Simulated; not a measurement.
# Neighbours in BP, shell by shell

BP (space group P6₃/mmc, No. 194), a = 3.214 Å and c = 8.871 Å. The picture shows the structure after relaxing cell and atoms with PBE.

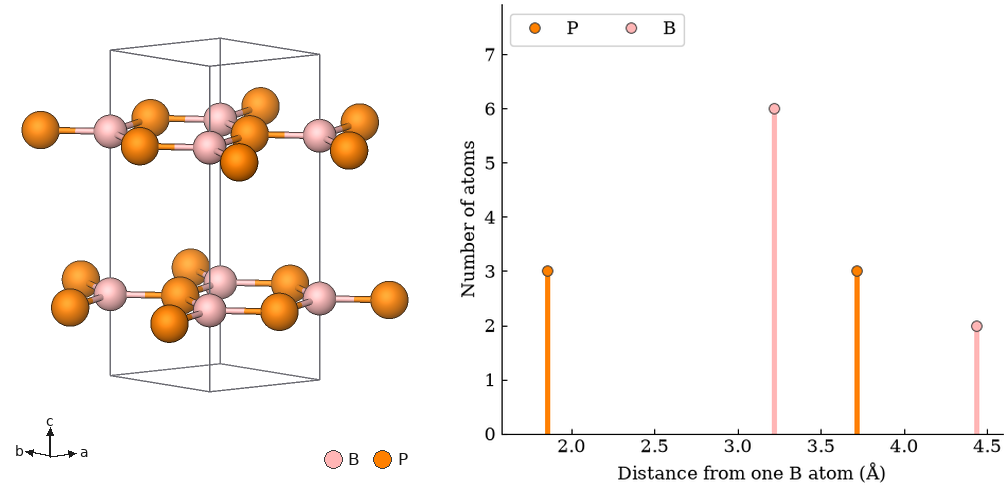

Counting outward from one B, the atoms come in shells: 3 P at 1.86 Å, 6 B at 3.21 Å, 3 P at 3.71 Å and 2 B at 4.44 Å. A pair distribution function has its peaks at these distances, each broadened by the atoms' motion. The nearest other B atoms lie 3.21 Å away, 1.73 times as far as the first shell.

```
distance (Å)  element  atoms
       1.856        P      3
       3.214        B      6
       3.711        P      3
       4.435        B      2
```

The structure was constructed for the calculation and doesn't come from an experiment.

Measured cost: 3.9 s on 4 threads of Arm Neoverse V1, shared host (cell relaxation, PBE, BP, 4 atoms, k-mesh 12×12×4, cutoff 420 eV).
